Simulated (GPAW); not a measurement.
## Run report: AlHBrCl, property calculation

AlHBrCl, SMILES [Cl][AlH][Br], computed with LDA (PW92)/real-space grid, RKS, scalar-relativistic datasets (GPAW 26.7.0).

The geometry comes from this level: GFN2-xTB.

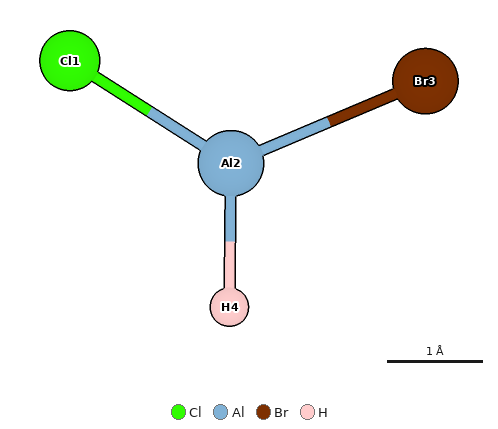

The structure as given in the input (ball-and-stick view, seen at a tilt; atoms are numbered from 1 in the order of the input). Sticks mark near contacts.

The input (calc.py):
```python
import numpy as np
from ase.io.zmatrix import parse_zmatrix
from ase.units import Debye
from gpaw import GPAW

# Set up the molecule
system = parse_zmatrix("""
Cl
Al 1 2.015109
Br 2 2.248072 1 124.72961
H 2 1.51812 1 121.35863 3 -179.99468
""")
system.center(vacuum=4.5)

# DFT calculator
calc = GPAW(mode='fd', h=0.2, xc='LDA', maxiter=100, txt='-')
system.calc = calc

energy = system.get_potential_energy()
print(f'Energy                  {energy:.5f} eV')
forces = system.get_forces()
print('Forces (eV/Ang)')
for symbol, f in zip(system.symbols, forces):
    print(f'{symbol:2} {f[0]:9.4f} {f[1]:9.4f} {f[2]:9.4f}')
dipole = system.get_dipole_moment() / Debye
print(f'Dipole                  {np.linalg.norm(dipole):.3f} D')
homo, lumo = calc.get_homo_lumo()
print(f'HOMO = {homo:.3f} eV')
print(f'LUMO: {lumo:.3f} eV')
print(f'Gap = {lumo - homo:.3f} eV')
```

Hardware: 1 thread of Intel Xeon @ 2.70GHz, 189 GiB of memory available, shared host.

Command:
```bash
python3 -u calc.py | tee calc.out
```

Output:
```
__  _  _
 | _ |_)|_||  |
 |__||  | ||/\| - 26.7.0

units:  Angstrom and eV
cores:  1
OpenMP: False

Versions:
  Python: 3.12.14
  ASE:    3.29.0
  Numpy:  2.5.5
  Scipy:  1.18.1
  Libxc:  7.0.0

Input parameters:
  mode=FD(),
  h=0.2,
  maxiter=100,
  xc=XC(name='LDA')

Diagonalizing LCAO Hamiltonian
Converting LCAO to fd mode
        .-----------------------------.
       /|                             |
      / |                             |
     /  |                             |
    /   |                             |
   /    |                             |
  /     |                             |
 *      |                             |
 |      |               Br            |
 |      |      Cl   Al                |
 |      |            H                |
 |      .-----------------------------.
 |     /                             /
 |    /                             /
 |   /                             /
 |  /                             /
 | /                             /
 |/                             /
 *-----------------------------*

Atoms  # Å, Bohr magnetons
|   | symbol |        x |        y |        z |    initial magnetic moments |
|---|--------|----------|----------|----------|-----------------------------|
| 0 |     Cl | 4.500000 | 5.796363 | 4.500120 | ( 0.0000,  0.0000,  0.0000) |
| 1 |     Al | 6.515109 | 5.796363 | 4.500120 | ( 0.0000,  0.0000,  0.0000) |
| 2 |     Br | 7.795845 | 7.643941 | 4.500120 | ( 0.0000,  0.0000,  0.0000) |
| 3 |      H | 7.305128 | 4.500000 | 4.500000 | ( 0.0000,  0.0000,  0.0000) |

Unit cell  # Å
| periodic |         x |         y |        z |   lengths |    angles |
|----------|-----------|-----------|----------|-----------|-----------|
|       no | 12.295845 |  0.000000 | 0.000000 | 12.295845 | 90.000000 |
|       no |  0.000000 | 12.143941 | 0.000000 | 12.143941 | 90.000000 |
|       no |  0.000000 |  0.000000 | 9.000120 |  9.000120 | 90.000000 |

Number of symmetries: 1
Symmetry operations  # r_c * U_cc + t_c -> r_c
|   | kind |            matrix            |
|---|------|------------------------------|
| 0 |  E   |  1, 0, 0,  0, 1, 0,  0, 0, 1 |

BZ-sampling:
  Number of BZ points: 1
  Number of IBZ points: 1

  Monkhorst-Pack size: [1, 1, 1]
  Monkhorst-Pack shift: [0, 0, 0]

K-points  # in reciprocal-cell coordinates
|   |                                coordinates |     weight |
|---|--------------------------------------------|------------|
| 0 | (  0.00000000,   0.00000000,   0.00000000) | 1.00000000 |

Uniform wave function grid shape: (np.int64(59), np.int64(59), np.int64(43))
Spin-components: 1 (collinear spins)
Bands:           13
Projectors:      18
Spin-degeneracy: 2
Datatype:        float64

  Storage: CPU
  Wave functions: 15_567_032 bytes (15_567_032 per core)

Parallelization:
  kpt:    1
  domain: 1
  band:   1

Density:
  Valence electrons: 18.0
  Components: 1
  Grid points: [60 60 44]
  Charge: 0.0  # |e|

Potential:
  Grid points: [60 60 44]

species:
  Cl:
    name:    Chlorine
    Z:       17.0
    valence: 7
    core:    10
    charge:  0.0  # [|e|]
    file:    Cl.LDA.gz
    compensation charges:
      type: gauss
      rc: 0.25  # [Å]
      lmax: 2
    cutoffs:
      filter: 1.40  # [Å]
      core: 1.49  # [Å]
    projectors
    | kind |    occ | energy [eV] | rcut [Å] |
    |------|--------|-------------|----------|
    |   3s |  2.000 |     -20.688 |    0.794 |
    |   3p |  5.000 |      -8.701 |    0.794 |
    |    s |        |       6.523 |    0.794 |
    |    p |        |      18.511 |    0.794 |
    |    d |        |       0.000 |    0.794 |

    Using partial waves for Cl as LCAO basis

  Al:
    name:    Aluminium
    Z:       13.0
    valence: 3
    core:    10
    charge:  0.0  # [|e|]
    file:    Al.LDA.gz
    compensation charges:
      type: gauss
      rc: 0.34  # [Å]
      lmax: 2
    cutoffs:
      filter: 1.91  # [Å]
      core: 2.36  # [Å]
    projectors
    | kind |    occ | energy [eV] | rcut [Å] |
    |------|--------|-------------|----------|
    |   3s |  2.000 |      -7.830 |    1.085 |
    |   3p |  1.000 |      -2.783 |    1.085 |
    |    s |        |      19.382 |    1.085 |
    |    p |        |      24.428 |    1.085 |
    |    d |        |       0.000 |    1.085 |

    Using partial waves for Al as LCAO basis

  Br:
    name:    Bromine
    Z:       35.0
    valence: 7
    core:    28
    charge:  0.0  # [|e|]
    file:    Br.LDA.gz
    compensation charges:
      type: gauss
      rc: 0.35  # [Å]
      lmax: 2
    cutoffs:
      filter: 1.98  # [Å]
      core: 2.38  # [Å]
    projectors
    | kind |    occ | energy [eV] | rcut [Å] |
    |------|--------|-------------|----------|
    |   4s |  2.000 |     -20.306 |    1.111 |
    |   4p |  5.000 |      -8.003 |    1.111 |
    |    s |        |       6.906 |    1.111 |
    |    p |        |      19.208 |    1.111 |
    |    d |        |       0.000 |    1.111 |

    Using partial waves for Br as LCAO basis

  H:
    name:    Hydrogen
    Z:       1.0
    valence: 1
    core:    0
    charge:  0.0  # [|e|]
    file:    H.LDA.gz
    compensation charges:
      type: gauss
      rc: 0.15  # [Å]
      lmax: 2
    cutoffs:
      filter: 0.85  # [Å]
      core: 0.53  # [Å]
    projectors
    | kind |    occ | energy [eV] | rcut [Å] |
    |------|--------|-------------|----------|
    |   1s |  1.000 |      -6.353 |    0.476 |
    |    s |        |      20.858 |    0.476 |
    |    p |        |       0.000 |    0.476 |

    Using partial waves for H as LCAO basis

Reference energy: -89922.224287  # eV

eigensolver:
  PPCG
  Converge bands: occupied
  niter=2

density mixing:
  MSR1-Mixer
  Pratt-step length: 0.05
  Maximum mixing coefficient: 0.75
  Old densities: 10
  SVD Regularization: 0.005
  Good broyden scale: 1.0
  Trust region scale: 1.0
  Backstep threshold: 4.0
  History deletion threshold: 6.0
  Fourier metric: weight=20.0, sigma=0.015

occupation numbers:
  # Zero width

FastPoissonSolver using
    Stencil: 6*3+1=19 point O(h^6) finite-difference Laplacian
    FFT axes: []
    FST axes: [np.int64(2), np.int64(0), np.int64(1)]

xc functional:
  name: None
interpolation: tri-quintic # 5. degree polynomial

Initialization done in: 3.219 s

convergence criteria:
- Maximum [total energy] change in last 3 cyles: 0.0005 eV / valence electron
- Maximum integral of absolute [dens]ity change: 0.0001 electrons / valence electron
- Maximum integral of absolute [eigenst]ate change: 4e-08 eV^2 / valence electron
maximum number of iterations: 100

SCF iterations
|iter     |     time |      energy | eigst |  dens |
|---------|----------|-------------|-------|-------|
|iter:   1| 00:00:04 |  -14.725527 | +0.64 |       |
|iter:   2| 00:00:06 |  -14.651537 | -0.39 | -0.90 |
|iter:   3| 00:00:08 |  -13.947029 | +0.06 | -0.94 |
|iter:   4| 00:00:10 |  -13.842325 | -0.34 | -1.38 |
|iter:   5| 00:00:12 |  -13.838597 | -1.36 | -1.77 |
|iter:   6| 00:00:14 |  -13.839415c| -1.92 | -2.11 |
|iter:   7| 00:00:16 |  -13.839447c| -2.82 | -2.63 |
|iter:   8| 00:00:17 |  -13.839457c| -3.79 | -3.19 |
|iter:   9| 00:00:18 |  -13.839460c| -4.44 | -3.71 |
|iter:  10| 00:00:19 |  -13.839460c| -5.26 | -4.03c|
|iter:  11| 00:00:21 |  -13.839460c| -5.85 | -4.46c|
|iter:  12| 00:00:22 |  -13.839460c| -6.54 | -4.68c|
|iter:  13| 00:00:23 |  -13.839460c| -7.25 | -5.47c|
|iter:  14| 00:00:24 |  -13.839460c| -7.75c| -5.85c|

Converged in 14 steps
SCF loop duration: 21.154 s (1.511 s/step)
Energy contributions relative to reference atoms: (reference = -89922.224287)

Energy contributions:
  Kinetic:          23.523876
  Coulomb:         -23.154043
  Zero:              0.216147
  External:          0.000000
  Xc:              -14.425440
  Entropy:           0.000000
  Spinorbit:         0.000000
  ----------------------------
  Free energy:     -13.839460
  Extrapolated:    -13.839460

dipole moment: (-0.010911, -0.154635, 0.000030)  # |e|*Ang

Fermi level: -4.973
Eigenvalues  # (at kpt = [0.000, 0.000, 0.000])
| band index |      eig [eV] | occ [0-2] |
|------------|---------------|-----------|
|          0 |       -20.982 |     2.000 |
|          1 |       -20.138 |     2.000 |
|          2 |       -11.388 |     2.000 |
|          3 |        -9.515 |     2.000 |
|          4 |        -9.111 |     2.000 |
|          5 |        -8.878 |     2.000 |
|          6 |        -8.065 |     2.000 |
|          7 |        -7.824 |     2.000 |
|          8 |        -7.503 |     2.000 |
|          9 |        -2.444 |     0.000 |
|         10 |        -1.770 |     0.000 |
|         11 |        -0.220 |     0.000 |
|         12 |         0.243 |     0.000 |

Gap: 5.059 eV
Transition (v -> c):
  (s=0, k=0, n=8, [0.00, 0.00, 0.00]) -> (s=0, k=0, n=9, [0.00, 0.00, 0.00])
No difference between direct/indirect transitions
vacuum-level: 0.000  # V
Energy                  -13.83946 eV

Forces  # eV/Ang
|        x |        y |        z |
|----------|----------|----------|
| -1.12288 |  0.07116 |  0.00015 |  # Cl   0
|  1.05333 |  0.72257 | -0.00009 |  # Al   1
| -0.27865 | -0.07149 |  0.00008 |  # Br   2
|  0.34240 | -0.77810 | -0.00003 |  # H    3

Force computation time: 0.084  # s
Forces (eV/Ang)
Cl   -1.1229    0.0712    0.0001
Al    1.0533    0.7226   -0.0001
Br   -0.2786   -0.0715    0.0001
H     0.3424   -0.7781   -0.0000
Dipole                  0.745 D
HOMO = -7.503 eV
LUMO: -2.444 eV
Gap = 5.059 eV
```

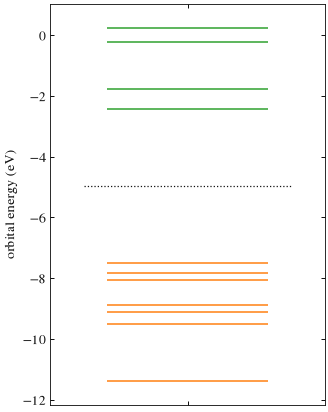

Orbital energies near the frontier; the dotted line parts filled from empty levels, and levels within 0.02 eV of each other stand side by side. Highest filled −7.50 eV, lowest empty −2.44 eV, 5.06 eV apart.

Results in brief:

```json
{"quantity": "outcome", "value": "converged"}
{"quantity": "energy relative to the program's reference atoms", "value": "−13.8395 eV"}
{"quantity": "largest force", "value": "1.277 eV/Å"}
{"quantity": "HOMO", "value": "−7.50 eV"}
{"quantity": "LUMO", "value": "−2.44 eV"}
{"quantity": "dipole moment", "value": "0.74 D"}
{"quantity": "wall time", "value": "26 s"}
{"quantity": "peak memory", "value": "0.4 GiB"}
```
